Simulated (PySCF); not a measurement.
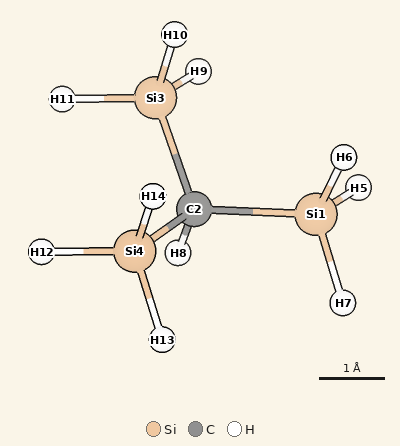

Figure 1. The structure as given in the input (ball-and-stick view, seen at a tilt; atoms are numbered from 1 in the order of the input).

**Excited-state calculation of CH$_{10}$Si$_{3}$**

CH$_{10}$Si$_{3}$, SMILES [SiH3]C([SiH3])[SiH3], computed with TDDFT PBE0/cc-pVDZ, vertical, gas phase, core orbitals frozen in the response (PySCF 2.14.0).

The geometry comes from this level: GFN2-xTB. It belongs to a series of runs on one base structure; here: PBE0/cc-pVDZ; 3 states.

## What the program printed
```
coarse grid: 12160 points
cycle   1  E = -912.1094142592  dE = -1.135e-01  |g| = 3.026e-01  |ddm| = 6.139e+00
cycle   2  E = -912.0937151553  dE =  1.570e-02  |g| = 3.731e-01  |ddm| = 1.230e+00
cycle   3  E = -912.1324611106  dE = -3.875e-02  |g| = 4.366e-02  |ddm| = 6.490e-01
cycle   4  E = -912.1330924446  dE = -6.313e-04  |g| = 7.148e-03  |ddm| = 9.960e-02
cycle   5  E = -912.1331120994  dE = -1.965e-05  |g| = 8.133e-04  |ddm| = 2.852e-02
cycle   6  E = -912.1331123633  dE = -2.638e-07  |g| = 2.306e-04  |ddm| = 3.727e-03
final grid: 100712 points
cycle   7  E = -912.1492206508  dE = -3.229e-06  |g| = 4.006e-03  |ddm| = 2.599e-02
cycle   8  E = -912.1492153024  dE =  5.348e-06  |g| = 5.917e-03  |ddm| = 1.613e-02
cycle   9  E = -912.1492251031  dE = -9.801e-06  |g| = 1.101e-04  |ddm| = 9.635e-03
cycle  10  E = -912.1492251081  dE = -4.954e-09  |g| = 2.203e-05  |ddm| = 2.682e-04
cycle  11  E = -912.1492251083  dE = -1.883e-10  |g| = 6.096e-06  |ddm| = 6.247e-05
```

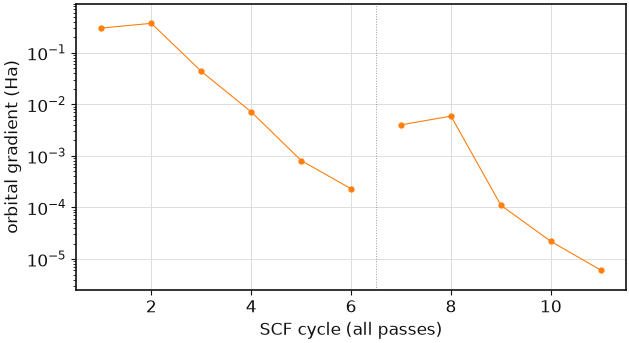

Figure 2. Convergence of the self-consistent field: orbital gradient against the SCF cycle. The dotted line marks the change from a coarse to the final integration grid. The first 6 cycles use a coarse grid, the final grid takes over at cycle 7, and the field converges after 11 cycles in all.

```
converged SCF energy = -912.1492251083

Static polarisability (au): isotropic 84.829, principal 73.430 90.523 90.532

Singlet excitations
state   eV       nm        f      main configurations
  1   7.7326    160.3   0.06839   H->L 0.98
  2   7.7347    160.3   0.06903   H-1->L 0.98
  3   8.1535    152.1   0.00883   H-1->L+1 0.46, H->L+2 0.44

Triplet excitations (Tamm-Dancoff, eV): 7.2318 7.2334 7.7355 7.7541 7.7550
```

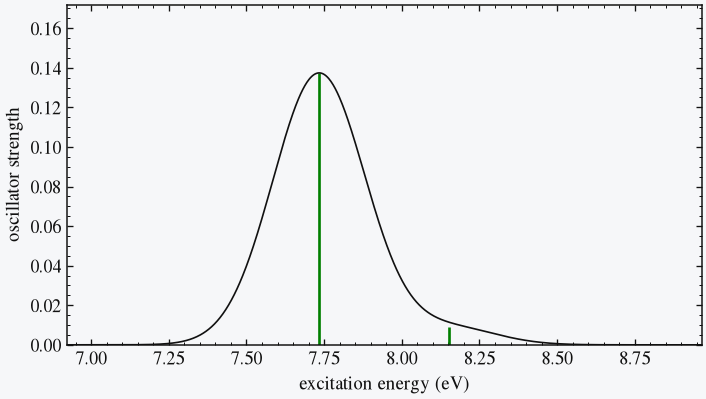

Figure 3. Computed excitations as sticks (degenerate states added up, dark ones marked on the axis), with a Gaussian envelope of 0.35 eV full width at half maximum, scaled to the tallest. Of the 3 states the lowest lies at 7.73 eV (f = 0.068); the strongest line is at 7.73 eV, or 160 nm (f = 0.137, summed over 2 states that lie within 0.004 eV).

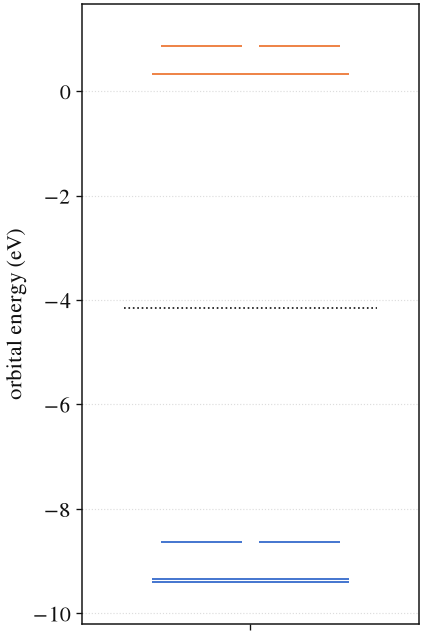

Figure 4. Orbital energies near the frontier; the dotted line parts filled from empty levels, and levels within 0.02 eV of each other stand side by side. Highest filled −8.63 eV, lowest empty 0.33 eV, 8.96 eV apart.

This output came from the following input.

## Input file
```
{"job": {"kind": "uv", "xc": "PBE0", "basis": "cc-pVDZ", "nstates": 3, "ntriplets": 5, "tda": false}, "charge": 0, "multiplicity": 1}
Si     0.067914     1.681912    -0.853506
C      0.023781     0.164770     0.293079
Si     1.537524    -0.963084     0.060141
Si    -1.616791    -0.790508     0.169959
H      1.307295     2.437609    -0.643099
H     -0.003563     1.259829    -2.253692
H     -1.064770     2.566417    -0.560789
H      0.081438     0.550627     1.315941
H      2.771985    -0.198802     0.267668
H      1.546198    -1.528038    -1.290748
H      1.506100    -2.056554     1.037083
H     -1.635036    -1.885558     1.145850
H     -2.741909     0.104344     0.461274
H     -1.780844    -1.343438    -1.176305
```

The first line tells a small driver script what to run in PySCF; the rest is the geometry in Å.

Launch command:
```bash
OMP_NUM_THREADS=1 python <driver script> task.json out
```

## Key numbers

| quantity | value |
| --- | --- |
| outcome | converged |
| total energy | −912.149225 hartree |
| HOMO | −8.63 eV |
| LUMO | 0.33 eV |
| dipole moment | 0.55 D |
| mean polarisability | 84.83 a.u. |
| lowest singlet excitation | 7.73 eV |
| hardware | 1 CPU thread, shared host |
| wall time | 8.7 s |
| peak memory | 0.58 GiB |

Settings chosen away from the usual ones: PBE0/cc-pVDZ; 3 states.

Hardware used: one thread of Arm Neoverse V2. The machine was shared with other jobs.
